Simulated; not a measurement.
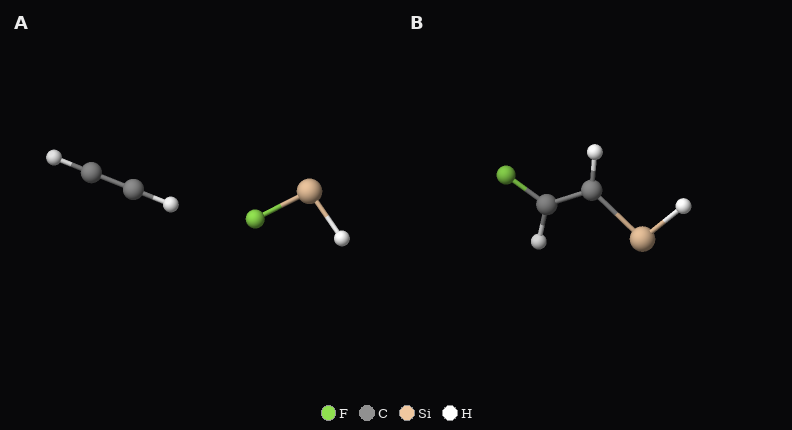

2 stationary structures of one formula. Geometries: PBE0-D4/def2-TZVP. Electronic energies: PBE0-D4/def2-TZVP, without zero-point energy. No frequency run is at hand to confirm each as a minimum. Each is one conformer, not always the lowest.

### Rank them by energy, lowest first.

B is lowest (Cs); A lies 6.1 kcal/mol above it.

Give E(B) − E(A) in kcal/mol at these levels too: PBE0-D4/def2-TZVPP; r2SCAN-D4/def2-TZVPP; PBE-D4/def2-TZVPP; PBE0-D4/def2-TZVP; ωB97M-V/def2-TZVPP; B3LYP-D4/def2-TZVPP; RHF-CCSD(T) (frozen core)/def2-TZVPP.

```csv
level,E(B) − E(A) (kcal/mol)
PBE0-D4/def2-TZVPP,−6.0
r2SCAN-D4/def2-TZVPP,−4.1
PBE-D4/def2-TZVPP,−5.5
PBE0-D4/def2-TZVP,−6.1
ωB97M-V/def2-TZVPP,+2.0
B3LYP-D4/def2-TZVPP,+1.5
RHF-CCSD(T) (frozen core)/def2-TZVPP,+4.5
```

Time and hardware: 14 timed runs behind this (inputs of 7 atoms) took 1.4 to 48 s of wall time each (median 3.4 s), on 2 threads of Arm Neoverse V2. The hosts were shared, and the program was a development build.
